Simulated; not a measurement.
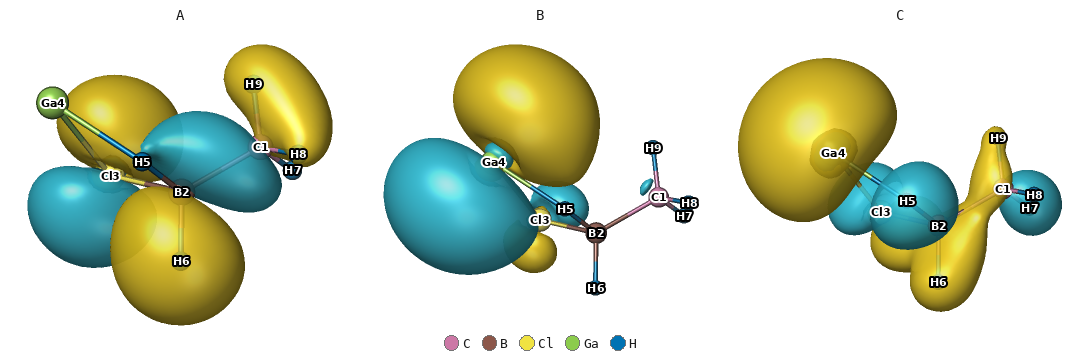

*CH₅BClGa. Three frontier orbitals at ±0.08 Å⁻³ᐟ² (yellow and cyan are the two phases), in no order.*

Geometry: PBE0-D3(BJ)/pcseg-1.

Method: isolated molecule in a Gaussian basis; Kohn-Sham density functional theory, functional PBE0.

```xyz
9

C     0.1468   -0.8424    2.3853
B    -1.3475   -0.7577    1.8737
Cl   -1.4630   -1.4968    0.0038
Ga   -1.7975    0.9058   -0.2246
H    -1.7103    0.4522    1.6878
H    -2.2426   -1.2995    2.4688
H     0.4854   -1.8836    2.4712
H     0.2135   -0.4002    3.3900
H     0.8706   -0.3144    1.7486
```

Which picture is the HOMO−1, the HOMO and the LUMO?

A is the HOMO−1 (−8.29 eV). Its weight (Hirshfeld) is mainly on Cl3 (about 35 %), B2 (about 20 %), H6 (about 20 %) and C1 (about 15 %). C is the HOMO (−7.80 eV). Its weight (Hirshfeld) is mainly on Ga4 (about 60 %), B2 (about 10 %), Cl3 (about 10 %) and H5 (about 10 %). B is the LUMO (−2.05 eV). It lies mainly on Ga4 (about 85 %).

What is the HOMO–LUMO gap?

5.75 eV between the orbital energies.

Run time: the run behind this (9 atoms in its input) took 9.9 s (wall time) on 2 threads of Arm Neoverse V1. Command: `dft run input.yaml --threads 2 --pin off --max-ram 4350MiB --events-out events.jsonl --progress --plain --runs-dir runs`. The host was shared with other jobs. The program was a development build.
